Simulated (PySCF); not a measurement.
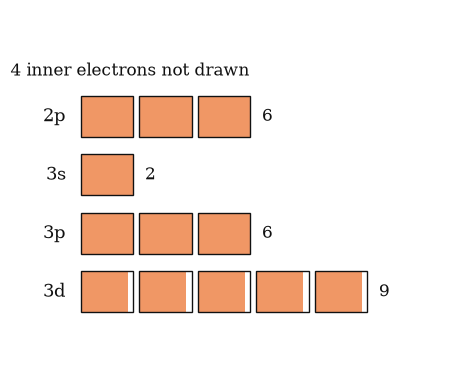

**Figure 1.** The outer shells of the nominal configuration: a box for each of the 2l + 1 orbitals, shaded by the share of the shell that is filled, with the electron count at the right.

Co: atomic calculation

System: Co, configuration 1s2 2s2 2p6 3s2 3p6 3d9, multiplicity 2.
Method: unrestricted PBE, def2-QZVPPD, non-relativistic, point nucleus (PySCF).

### Input file
```python
from pyscf import gto, scf, dft, mp, cc
import basis_set_exchange as bse
mol = gto.M(atom="Co 0 0 0", charge=0, spin=1, symmetry="D2h",
            basis=gto.basis.parse(bse.get_basis("def2-QZVPPD", elements=["Co"], fmt="nwchem")))
mf = dft.UKS(mol, xc="PBE")
mf.irrep_nelec = {'Ag': (5, 4), 'B1g': (1, 1), 'B2g': (1, 1), 'B3g': (1, 1), 'B1u': (2, 2), 'B2u': (2, 2), 'B3u': (2, 2)}
mf.kernel()
```

The script is an equivalent of what the driver set up; the driver started from orbitals of its own, so the log can be shorter than this script's would be, and it computed the properties (radii, ⟨L²⟩, response) afterwards. It held the occupations shell by shell, which the script's counts by irreducible representation don't always enforce.

### Log (extracts)
```
damping factor = 0
level_shift factor = 0
DIIS = <class 'pyscf.scf.diis.CDIIS'>
diis_start_cycle = 1
diis_space = 10
diis_damp = 0
SCF conv_tol = 1e-09
SCF conv_tol_grad = None
number electrons alpha = 14  beta = 13
XC functionals = PBE
    J. P. Perdew, K. Burke, and M. Ernzerhof.,  Phys. Rev. Lett. 77, 3865 (1996)
    J. P. Perdew, K. Burke, and M. Ernzerhof.,  Phys. Rev. Lett. 78, 1396 (1997)
    J. P. Perdew, K. Burke, and M. Ernzerhof.,  Phys. Rev. Lett. 77, 3865 (1996)
    J. P. Perdew, K. Burke, and M. Ernzerhof.,  Phys. Rev. Lett. 78, 1396 (1997)
cycle= 1 E= -1381.92137749099  delta_E= 0.472  |g|= 1.43  |ddm|= 0.734
cycle= 2 E= -1379.7937268647  delta_E= 2.13  |g|= 3.67  |ddm|=  1.4
cycle= 3 E= -1382.16558130595  delta_E= -2.37  |g|= 0.976  |ddm|= 0.801
cycle= 4 E= -1382.4097836308  delta_E= -0.244  |g|= 0.246  |ddm|= 0.447
cycle= 5 E= -1382.42183801557  delta_E= -0.0121  |g|= 0.0881  |ddm|= 0.0505
cycle= 6 E= -1382.42363337386  delta_E= -0.0018  |g|= 0.0145  |ddm|= 0.0265
cycle= 7 E= -1382.42367920842  delta_E= -4.58e-05  |g|= 0.000244  |ddm|= 0.00463
cycle= 8 E= -1382.42367920944  delta_E= -1.02e-09  |g|= 0.000191  |ddm|= 0.000213
cycle= 9 E= -1382.42367921844  delta_E= -9e-09  |g|= 1.3e-05  |ddm|= 7.55e-05
cycle= 10 E= -1382.42367921849  delta_E= -5.75e-11  |g|= 3.39e-06  |ddm|= 1.01e-05
converged SCF energy = -1382.42367921849  <S^2> = 0.75654815  2S+1 = 2.0065375
```

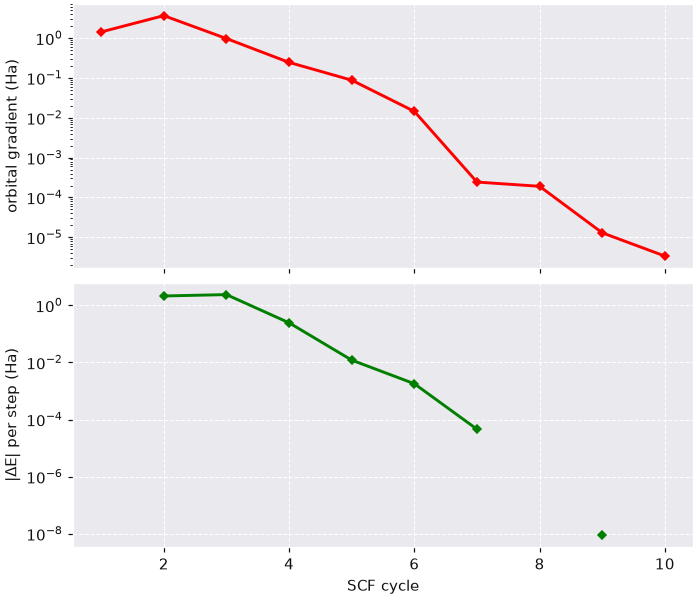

**Figure 2.** Convergence: orbital gradient and change of the energy from step to step (the smallest changes aren't drawn) against the SCF cycle. The residual comes down, with one marked jump up, by a factor of about 3, at step 2. It goes from 1.4 to 3.4×10⁻⁶ in 10 steps.

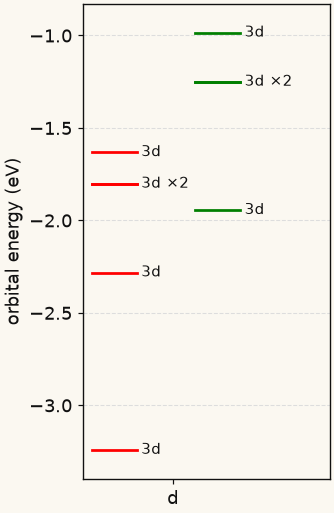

**Figure 3.** Orbital energies of the mean field, from the top down to −3.24 eV, by angular momentum, α spin at the left of each column and β at the right; ×n counts the orbitals under one label. Empty levels that the record names by l alone aren't drawn. The highest filled orbital is 3d β at −0.986 eV, the lowest empty one s α at −3.52 eV.

### Key numbers

```tsv
quantity	value
outcome	converged
total energy	−1382.4237 hartree
kinetic energy	1379.8225 hartree
⟨S²⟩	0.757
⟨L²⟩	6.05
SCF iterations	10
hardware	1 CPU thread, shared host
CPU time	3.5 s (integrals apart)
```

### Notes

The driver held the occupations shell by shell, and empty s levels lie below the filled 3d. The script shown fixes the counts by irreducible representation only, so by itself it can fall to another configuration. This is not the ground configuration of the species.
